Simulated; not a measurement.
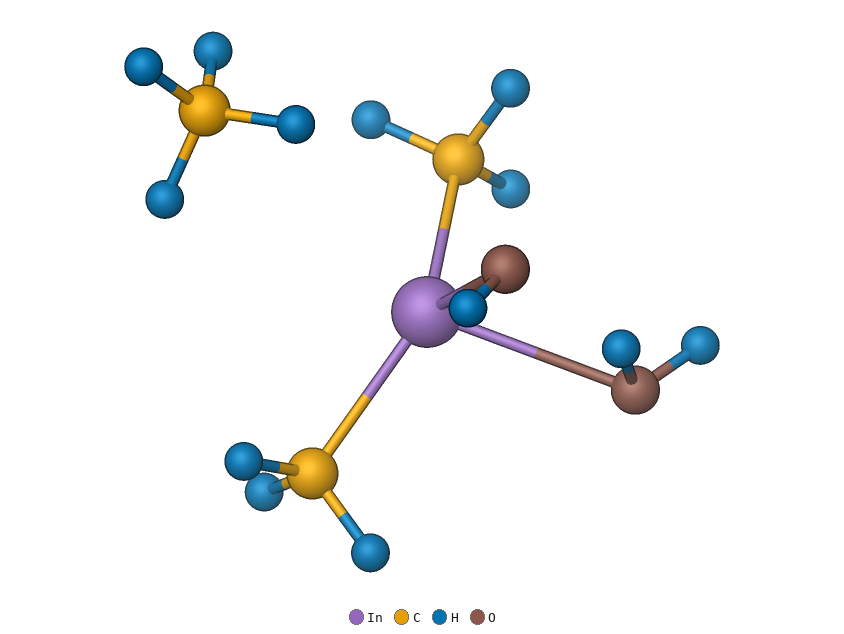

Computed geometry: PBE0-D4/def2-TZVP optimisation. No frequency run is at hand to confirm it as a minimum.

> Give the formula.

C₃H₁₃InO₂, 19 atoms: 3 carbon, 13 hydrogen, 1 indium and 2 oxygen. Judged by distances it falls into 2 fragments: C2H9InO2, CH4.

> How many bonds of each kind are drawn?

10 C–H, 3 O–H, 2 In–O, 2 C–In. Sticks follow a distance rule.

> Give the symmetry (Schoenflies symbol).

C1.

The PBE0-D4/def2-TZVP run behind this (19 atoms in its input) took 36 s of wall time on one NVIDIA H100 GPU, with 4 threads of AMD EPYC 7R13. The host and GPU were shared with other jobs. The program was a development build.
